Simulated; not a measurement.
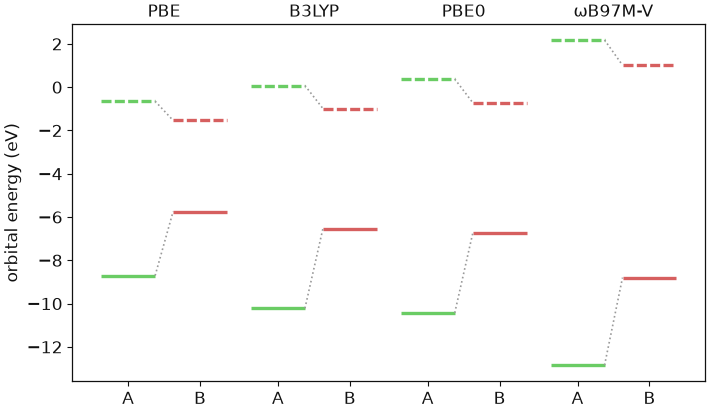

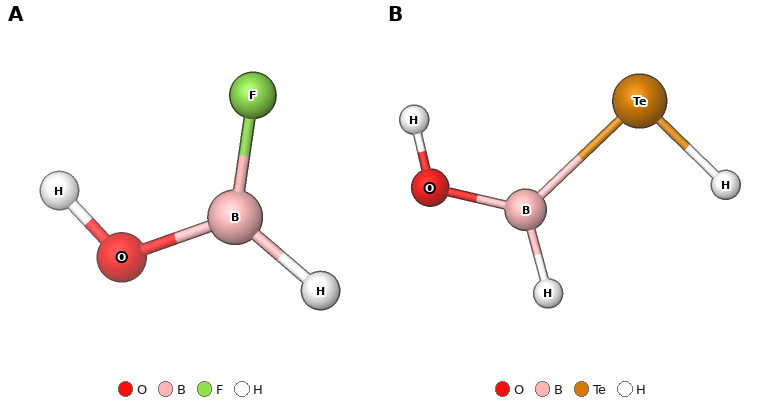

One change: A, BH₂OF (SMILES OBF), becomes B, BH₃TeO (SMILES OB[TeH]). F on B is replaced by TeH. HOMO (solid) and LUMO (dashed) computed in def2-TZVPP at PBE0-D4/def2-TZVP geometries, both minima by their frequencies, gas phase. Empty levels above zero depend strongly on the basis.

> What does the change do to HOMO and LUMO?

PBE: the HOMO rises by 2.96 eV, the LUMO falls by 0.89 eV, and the separation goes from 8.06 to 4.21 eV. B3LYP: the HOMO rises by 3.69 eV, the LUMO falls by 1.06 eV, and the separation goes from 10.29 to 5.55 eV. PBE0: the HOMO rises by 3.68 eV, the LUMO falls by 1.09 eV, and the separation goes from 10.81 to 6.04 eV. ωB97M-V: the HOMO rises by 4.05 eV, the LUMO falls by 1.17 eV, and the separation goes from 15.03 to 9.82 eV.

> Do the functionals agree on the effect?

They agree on the direction for both levels; the HOMO shift lies between 2.96 and 4.05 eV and the LUMO shift between −1.17 and −0.89 eV, while the separations themselves differ by up to 7.0 eV between functionals.

Note: core potentials past krypton; spin-orbit coupling is left out, and with Te it can shift these values.
